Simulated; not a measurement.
# How many bands does the GW gap of ZrSe2 (1T monolayer) need?

Aim: see how the G0W0 gap of ZrSe2 (1T monolayer) on PBE moves with empty bands and screening cutoff, and what each rung costs.

Program: an electronic-structure code. Level of theory: G0W0 on PBE, plane waves, PAW; PAW set soft_1. Results are calculated unless marked as measured.

### Step 1. Starting point

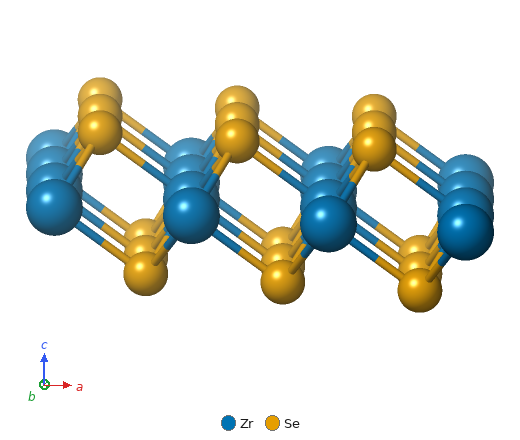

The starting structure, seen nearly edge on (zirconium blue, selenium orange). 3×3×1 cells are drawn. Some periodic images of atoms are drawn too.

The cell holds 3 atoms: 1 Zr and 2 Se. Cell: a = 3.764 Å, b = 3.764 Å, c = 29.600 Å, α = 90.0°, β = 90.0°, γ = 120.0°. Vacuum lies along c.

Structure file:

```cif
data_structure
_symmetry_space_group_name_H-M 'P 1'
_symmetry_Int_Tables_number 1
_cell_length_a 3.7637
_cell_length_b 3.7637
_cell_length_c 29.6000
_cell_angle_alpha 90.000
_cell_angle_beta 90.000
_cell_angle_gamma 120.000
_cell_volume 363.11
loop_
_atom_site_label
_atom_site_type_symbol
_atom_site_fract_x
_atom_site_fract_y
_atom_site_fract_z
_atom_site_occupancy
Zr1 Zr 0.00000 0.00000 0.50000 1
Se2 Se 0.33333 0.66667 0.55365 1
Se3 Se 0.66667 0.33333 0.44635 1
```

The structure was relaxed with PBE-D3(BJ). The runs that relaxed it are not among those shown. The Coulomb interaction is cut off across the vacuum.

### Step 2. 216 empty bands, screening to 41 eV

Now the one-shot GW correction: screening in the RPA, then the self-energy of the levels asked for. This step takes PAW set soft_1 files.

Input file input.yaml:

```yaml
crystal:
  lattice:
    - [3.7636577086, 0.0, 0.0]
    - [-1.8818288543, 3.2594231868, 0.0]
    - [0.0, 0.0, 29.6]
  atoms:
    - { symbol: Zr, position: [0.0, 0.0, 0.5] }
    - { symbol: Se, position: [0.3333333333, 0.6666666667, 0.5536515702] }
    - { symbol: Se, position: [0.6666666667, 0.3333333333, 0.4463484298] }
  periodic: [true, true, false]
kpoints:
  mp_grid: { grid: [6, 6, 1] }
hamiltonian:
  xc: pbe
  pseudopotentials: { kind: paw, paw: { folder: soft_1 } }
scf:
  occupations: { method: fixed }
gw:
  n_empty_bands: 216
  ecut_chi: 41
  qp_bands: [v2, c2]
  qp_kpoints: band_edges
  screening: { model: contour_deformation }
```

Launch:

```sh
$ dft run input.yaml --threads 8 --pin off --max-ram 17510MiB --backend cpu --events-out ev --progress --plain --runs-dir out
```

Numbers of over 12 decimals in the logs are rounded to 6 here.

Output:

```text
Engine: dft, aarch64-unknown-linux-gnu
Pseudopotentials: kind: paw
Pseudopotential: Zr, paw, valence charge 12, recommended cutoff 420 eV (normal), soft_1/Zr.paw
Pseudopotential: Se, paw, valence charge 16, recommended cutoff 420 eV (normal), soft_1/Se.paw
Functional definition: PBE
  parameter kappa = 0.804
  parameter beta = 0.066725
  exchange = pbe_x(kappa = kappa, mu = beta*pi^2/3)
  correlation = pbe_c(beta = beta)
Crystal: 3 atoms, lattice volume = 363.114 Å³
Basis set: ecut = 420 eV, 7131 PW (Γ)
Bands: 27, of which v1, the nominal top of the filled ones, is band 22 counted from 1 (21 counted from 0)
Symmetry: 12 space group operations
Space group: P-3m1 (ITA 164), of the structure as read, at distance tolerance 7.1e-5 Å
k-points: 7 of 36
Non-local potential: Zr, projectors of the file, l = 0: 3, l = 1: 2, l = 2: 2, l = 3: 1
Non-local potential: Se, projectors of the file, l = 0: 2, l = 1: 2, l = 2: 3, l = 3: 1
PAW form: soft (Blöchl's): semilocal exchange-correlation on the pseudo side does not see the compensation charge
PAW one-centre angular grid: Zr, 590 points (default); XC on 64 Gauss nodes
PAW one-centre angular grid: Se, 590 points (default); XC on 64 Gauss nodes
Initial density: superposition of atomic densities (neutral atoms: chi_scale 0, normalization atom)
Initial wavefunctions: pseudopotential atomic-orbital guess
Functional: x = pbe(κ = 0.804, μ = 0.219515), c = pbe(β = 0.066725)
SCF iter   1: F=—  HF=-15126.570837 eV  |F-HF|=—  |Δ(HF+E_count)|=         —  Δρ=1.76e-2  dr2=1.74e0  ethr=3.10e-3  ⟨swp⟩=6.7  Hψ=798  notcnv=0  defer=19
preconditioner: auto → Resta (q_TF=auto, 1.919 Å⁻¹)  ε∞=1.9  [insulator: Δε(μ)=1.007 eV  Ē_g=8.386 eV  n_scr=18 (ndim 8)  ℏωp=7.8 eV  f_vac=0.761  ε∞_Penn≈1.9  vacuum switching on, ρ_ref=5.1e-3 e/Å³]
SCF iter   2: F=—  HF=-15126.121055 eV  |F-HF|=—  |Δ(HF+E_count)|=   4.50e-1  Δρ=7.39e-3  dr2=3.37e-1  ethr=3.10e-3  ⟨swp⟩=4.0  Hψ=400  notcnv=0  defer=20
SCF iter   3: F=—  HF=-15126.096905 eV  |F-HF|=—  |Δ(HF+E_count)|=   2.41e-2  Δρ=4.76e-3  dr2=1.53e-1  ethr=7.65e-4  ⟨swp⟩=3.6  Hψ=315  notcnv=0  defer=20
SCF iter   4: F=—  HF=-15126.077705 eV  |F-HF|=—  |Δ(HF+E_count)|=   1.92e-2  Δρ=1.89e-3  dr2=8.83e-3  ethr=3.48e-4  ⟨swp⟩=3.3  Hψ=314  notcnv=0  defer=21
SCF iter   5: F=—  HF=-15126.079249 eV  |F-HF|=—  |Δ(HF+E_count)|=   1.54e-3  Δρ=2.51e-4  dr2=1.55e-4  ethr=2.01e-5  ⟨swp⟩=3.3  Hψ=384  notcnv=0  defer=21
SCF iter   6: F=—  HF=-15126.079323 eV  |F-HF|=—  |Δ(HF+E_count)|=   7.36e-5  Δρ=9.30e-5  dr2=1.50e-5  ethr=3.51e-7  ⟨swp⟩=3.3  Hψ=336  notcnv=0  defer=20
SCF iter   7: F=—  HF=-15126.079336 eV  |F-HF|=—  |Δ(HF+E_count)|=   1.31e-5  Δρ=9.65e-6  dr2=7.22e-7  ethr=3.41e-8  ⟨swp⟩=3.3  Hψ=334  notcnv=0  defer=20
SCF iter   8: F=-15126.079336 eV  HF=-15126.079336 eV  |F-HF|=7.46e-10  |Δ(HF+E_count)|=   1.61e-8  Δρ=2.50e-6  dr2=2.27e-8  ethr=2.27e-10  ⟨swp⟩=16.0  Hψ=1005  notcnv=0
SCF 1 converged in 8 iterations: F = -15126.079336 eV  dr2 = 2.27e-8
  greatest PAW one-centre occupation: 1.000 electrons in one spin orbital (limit 2), on the Se atom at site 2 (counted from 0), in its partial waves of l = 2
NSCF: frozen V_eff on 7 k-points
G₀W₀ screening: q 1/7
[... further progress lines ...]
SCF converged after 8 iterations
Free energy (F): -15126.079336 eV
Harris-Foulkes:  -15126.079336 eV  (|F-HF|=7.46e-10)
Internal energy: -15126.079336 eV  (E = F + TS)
E sigma→0 (E₀):  -15126.079336 eV
Fermi energy:    -5.538266 eV
--- Per-component energies (eV) ---
  E_band       = -1522.487845
  E_kinetic    = 537.204314
  E_local      = -88078.460064  (includes V_loc(G=0)·N_el)
  E_nonlocal   = -636.263312
  E_hartree    = 43744.607525
  E_xc         = -325.814959
  E_vxc        = -364.610073  (∫ρ·V_xc dr)
  E_paw        = -7223.278966  (= ΣΔE_a)
  E_vpaw       = -469.582013  (= ΣTr[D̂ρ^β])
  E_aug_tail   = -0.000783  (compensation charges beyond the density's cutoff)
  E_ewald      = 36855.926911
  E_smearing   = -0.000000  (= −TS)
  E_closure    = 0.000000  (closes the sum)
  Σ components = -15126.079336   (vs F -15126.079336, Δ=0.00e0)
--- Band table (eV; the first three rows and the last of 7) ---
  k-point 0: bands = [... 18 lower, -8.0572, -6.7532, -5.5383, -5.5383, -4.4469, -4.4469, -3.9018, -1.0521, ... 1 higher]
  k-point 1: bands = [... 18 lower, -7.9444, -7.1724, -6.3167, -6.2181, -4.5027, -3.6889, -3.4026, -1.9485, ... 1 higher]
  k-point 2: bands = [... 18 lower, -8.2986, -7.9173, -6.7568, -6.6175, -4.9535, -3.1005, -2.8459, -1.2780, ... 1 higher]
  k-point 6: bands = [... 18 lower, -9.0228, -7.7191, -7.7191, -7.5741, -3.6659, -3.1292, -3.1292, -1.1247, ... 1 higher]
--- G₀W₀: contour deformation, 7 samples at zero and on the imaginary axis and 2 off it, 36 q-points, 216 empty bands' worth ---
  eigenvalues of the whole cell's RPA ε∞ on this k-mesh (on a slab, of 1 + 4πα/V) = 1.1705, 5.7918, 5.7918; static W/v taken at q = 0 is 0.390284
  bands read: the sum over 238 bands ends inside a degenerate multiplet in 1 slot, whose members it reads at an even weight; the widest, k=0: bands 238 to 239 (counted from 1) at 1/2 each
  gw.qp_kpoints: band_edges: 6 of 7 stored k-points solved, in 1 pass; an edge of the gap read off the rows below is read off those points alone
    valence top: of the k-points left out ik 6 came nearest to being solved in a further pass, in band 22 (counted from 1, as in the quasiparticle table): it holds the edge there only if its correction is more favourable than any solved in that band by at least 2.036 eV; those differ by 0.160 eV
    conduction bottom: of the k-points left out ik 6 came nearest to being solved in a further pass, in band 23 (counted from 1, as in the quasiparticle table): it holds the edge there only if its correction is more favourable than any solved in that band by at least 1.472 eV; those differ by 0.130 eV
    ik  band        ε_KS         Σx   Σc(E_QP)       V_xc       Z   E_QP_lin       E_QP  E_QP is
     0    21     -5.5383   -17.4394     1.7015   -15.6842  0.6976    -5.5921    -5.5920  root
     0    22     -5.5383   -17.4394     1.7015   -15.6842  0.6976    -5.5921    -5.5920  root
     0    23     -4.4469   -10.5620    -4.5966   -15.9466  0.6791    -3.5968    -3.6589  root
     0    24     -4.4469   -10.5620    -4.5966   -15.9466  0.6791    -3.5968    -3.6589  root
     1    21     -6.3167   -16.7880     2.1497   -14.4432  0.6838    -6.5143    -6.5118  root
     1    22     -6.2181   -16.7718     1.4816   -15.2306  0.6881    -6.2779    -6.2777  root
     1    23     -4.5027   -10.3045    -4.3542   -15.3876  0.6805    -3.7239    -3.7737  root
     1    24     -3.6889   -11.1090    -4.6044   -16.4785  0.6654    -2.8627    -2.9237  root
     2    21     -6.7568   -17.0707     2.3108   -14.5686  0.6712    -6.9510    -6.9481  root
     2    22     -6.6175   -17.1364     1.9841   -15.0040  0.6822    -6.7673    -6.7659  root
     2    23     -4.9535    -9.9810    -4.0180   -14.6681  0.6876    -4.2463    -4.2844  root
     2    24     -3.1005   -10.8866    -5.4171   -17.1368  0.6503    -2.1940    -2.2674  root
     3    21     -7.0944   -16.9646     2.4713   -14.2444  0.6660    -7.3481    -7.3433  root
     3    22     -6.5984   -17.3942     2.2095   -15.0008  0.6838    -6.7846    -6.7823  root
     3    23     -5.1382   -10.1441    -3.8369   -14.6393  0.6890    -4.4461    -4.4799  root
     3    24     -2.9161   -11.0351    -5.8286   -17.7474  0.6460    -1.9353    -2.0324  root
     4    21     -7.3056   -16.7831     1.9856   -14.6917  0.6644    -7.4120    -7.4114  root
     4    22     -6.4050   -17.2445     2.2268   -14.8408  0.6809    -6.5840    -6.5819  root
     4    23     -4.1657   -10.1429    -4.7303   -15.6130  0.6697    -3.3721    -3.4259  root
     4    24     -3.7791   -10.5080    -4.2039   -15.4026  0.6705    -3.0467    -3.0884  root
     5    21     -7.6340   -17.0164     2.4026   -14.4367  0.6563    -7.8136    -7.8112  root
     5    22     -7.0652   -17.1498     2.4439   -14.4921  0.6667    -7.2827    -7.2790  root
     5    23     -4.2848   -10.4125    -4.2214   -15.3225  0.6762    -3.5505    -3.5962  root
     5    24     -3.1894   -10.5236    -5.1484   -16.4599  0.6542    -2.3389    -2.4015  root
```

Run time: 27 s. Hardware: 8 threads of Arm Neoverse V1, shared host; peak memory 2.1 GiB.

Numbers from this step:

- bands summed: 238
- plane waves in the screening matrix: 181
- q-points in the mesh: 36
- G0W0 gap on the mesh: 1.112 eV
- k of the valence top: 0, 0, 0
- k of the conduction bottom: 0, -0.5, 0
- starting gap on the mesh: 0.4001 eV
- Z at the valence top: 0.6976
- Z at the conduction bottom: 0.6890
- least direct G0W0 gap on the computed points: 1.933 eV

The gap on the mesh goes from 0.40 eV to 1.11 eV, a correction of +0.71 eV. Between the two edge states, bare exchange in place of the xc potential would open the gap by 6.25 eV, and correlation takes back 5.54 eV.

### Step 3. 535 empty bands, screening to 75 eV

Another rung: the empty bands reach about as high as the screening cutoff, so the two stay in balance.

Edit input.yaml of step 2 so:

```diff
@@ -17,5 +17,6 @@
   occupations: { method: fixed }
+  convergence: { dr2_threshold: 1.0e-10 }
 gw:
-  n_empty_bands: 216
-  ecut_chi: 41
+  n_empty_bands: 535
+  ecut_chi: 75.0
   qp_bands: [v2, c2]
```

Output:

```text
[...]
Crystal: 3 atoms, lattice volume = 363.114 Å³
Basis set: ecut = 420 eV, 7131 PW (Γ)
Bands: 27, of which v1, the nominal top of the filled ones, is band 22 counted from 1 (21 counted from 0)
Symmetry: 12 space group operations
[...]
k-points: 7 of 36
[...]
SCF iter   1: F=—  HF=-15126.570837 eV  |F-HF|=—  |Δ(HF+E_count)|=         —  Δρ=1.76e-2  dr2=1.74e0  ethr=3.10e-3  ⟨swp⟩=6.7  Hψ=798  notcnv=0  defer=19
[...]
SCF iter  10: F=-15126.079336 eV  HF=-15126.079336 eV  |F-HF|=7.46e-11  |Δ(HF+E_count)|=  1.06e-10  Δρ=3.97e-8  dr2=3.07e-12  ethr=1.00e-12  ⟨swp⟩=16.3  Hψ=1025  notcnv=0
SCF 1 converged in 10 iterations: F = -15126.079336 eV  dr2 = 3.07e-12
[...]
NSCF: frozen V_eff on 7 k-points
G₀W₀ screening: q 1/7
[... further progress lines ...]
SCF converged after 10 iterations
Free energy (F): -15126.079336 eV
[...]
Internal energy: -15126.079336 eV  (E = F + TS)
E sigma→0 (E₀):  -15126.079336 eV
Fermi energy:    -5.538258 eV
[...]
--- Band table (eV; the first three rows and the last of 7) ---
  k-point 0: bands = [... 18 lower, -8.0573, -6.7532, -5.5383, -5.5383, -4.4470, -4.4470, -3.9018, -1.0521, ... 1 higher]
  k-point 1: bands = [... 18 lower, -7.9444, -7.1724, -6.3167, -6.2181, -4.5027, -3.6889, -3.4027, -1.9485, ... 1 higher]
  k-point 2: bands = [... 18 lower, -8.2986, -7.9174, -6.7568, -6.6175, -4.9535, -3.1006, -2.8459, -1.2781, ... 1 higher]
  k-point 6: bands = [... 18 lower, -9.0228, -7.7191, -7.7191, -7.5741, -3.6659, -3.1293, -3.1293, -1.1247, ... 1 higher]
[...]
0    21     -5.5383   -17.4394     1.4107   -15.6842  0.6909    -5.8906    -5.8827  root
     0    22     -5.5383   -17.4394     1.4107   -15.6842  0.6909    -5.8906    -5.8827  root
     0    23     -4.4470   -10.5621    -4.8125   -15.9466  0.6737    -3.8477    -3.8749  root
     0    24     -4.4470   -10.5621    -4.8125   -15.9466  0.6737    -3.8477    -3.8749  root
     1    21     -6.3167   -16.7880     1.9111   -14.4432  0.6773    -6.7647    -6.7503  root
     1    22     -6.2181   -16.7717     1.2201   -15.2306  0.6818    -6.5461    -6.5392  root
     1    23     -4.5027   -10.3046    -4.5648   -15.3877  0.6757    -3.9631    -3.9844  root
     1    24     -3.6889   -11.1091    -4.8402   -16.4785  0.6600    -3.1346    -3.1596  root
[...]
5    21     -7.6340   -17.0164     2.1860   -14.4367  0.6520    -8.0396    -8.0277  root
     5    22     -7.0652   -17.1498     2.2218   -14.4921  0.6606    -7.5183    -7.5010  root
     5    23     -4.2848   -10.4125    -4.4357   -15.3226  0.6707    -3.7918    -3.8104  root
     5    24     -3.1895   -10.5236    -5.3752   -16.4600  0.6481    -2.6033    -2.6284  root
```

Wall time 2.3 min (8 threads); peak memory 5.5 GiB; 18 min of CPU time.

This step gave:

```
bands summed                                 : 557
plane waves in the screening matrix          : 551
q-points in the mesh                         : 36
G0W0 gap on the mesh                         : 1.203 eV
k of the valence top                         : 0, 0, 0
k of the conduction bottom                   : 0, -0.5, 0
starting gap on the mesh                     : 0.4000 eV
Z at the valence top                         : 0.6909
Z at the conduction bottom                   : 0.6844
least direct G0W0 gap on the computed points : 2.008 eV
```

Against the run with 6×6×1 mesh, 216 empty bands, screening to 41 eV, PAW set soft_1 files, the gap moves by +0.09 eV.

### Step 4. Side by side

Times are wall times on 8 threads of Arm Neoverse V1, shared host, good to a factor of about two.

| mesh | files | frequency | bands summed | cutoff (eV) | start (eV) | G0W0 (eV) | time | host memory (GiB) |
| --- | --- | --- | --- | --- | --- | --- | --- | --- |
| 6×6×1 | PAW set soft_1 | contour deformation | 238 | 41 | 0.400 | 1.112 | 27 s | 2.1 |
| 6×6×1 | PAW set soft_1 | contour deformation | 557 | 75 | 0.400 | 1.203 | 2.3 min | 5.5 |

The parts of the quasiparticle energy at the two band edges (eV; QP = start + Σx + Σc − Vxc):

| run | edge | start | Σx | Σc | Vxc | Z | QP |
| --- | --- | --- | --- | --- | --- | --- | --- |
| 238 bands | valence top | -5.54 | -17.44 | 1.70 | -15.68 | 0.70 | -5.59 |
| 238 bands | conduction bottom | -5.14 | -10.14 | -3.84 | -14.64 | 0.69 | -4.48 |
| 557 bands | valence top | -5.54 | -17.44 | 1.41 | -15.68 | 0.69 | -5.88 |
| 557 bands | conduction bottom | -5.14 | -10.14 | -4.04 | -14.64 | 0.68 | -4.68 |

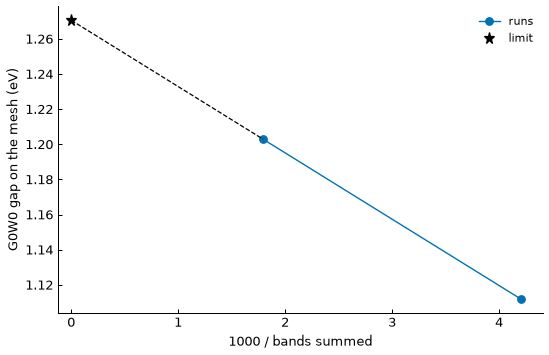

The gap against one over the number of bands; the dashed line carries the two highest rungs to the limit.

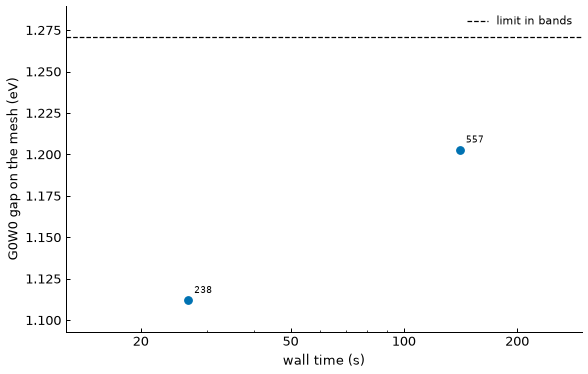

Result against wall time.

### Step 5. Outcome

```json
{
 "238 bands, 41 eV": "1.112 eV",
 "557 bands, 75 eV": "1.203 eV",
 "estimated limit in bands and cutoff": "1.27 eV",
 "mesh and start": "6×6×1, PBE"
}
```

A line in one over the bands through the two rungs gives 1.27 eV, +0.07 eV from the top rung; with two points alone it is an unchecked estimate. The rungs stand 0.16 eV (238 bands) and 0.07 eV (557 bands) from it. From 238 to 557 bands the gap moves by +0.09 eV while the time grows 5.3-fold. Σc changes by −0.29 eV at the valence top and −0.20 eV at the conduction bottom, so the levels themselves move more than the gap between them. The mesh in the plane is coarse for a sheet; gap and any exciton binding can still move on denser ones. The many-body steps are scalar-relativistic: spin-orbit coupling is not in them.

[Paths, hosts, dates, memory and timing lines, banners, echoed tables and standing remarks are left out of the program output.]

[Logs are printed without paths, hosts, clocks, repeated set-up lines and the standing remarks that a program may print on its own settings, such as how far it seeks lower states.]

[Runs of the session that timed out or met a known fault of the program may be left out.]

[Cells called generated may have been cut or substituted from an entry of the Crystallography Open Database or the Materials Project.]

[Hosts, paths, dates, database ids (printed as entryN), source tags and the programs' standing remarks are cut or masked in the printed files.]
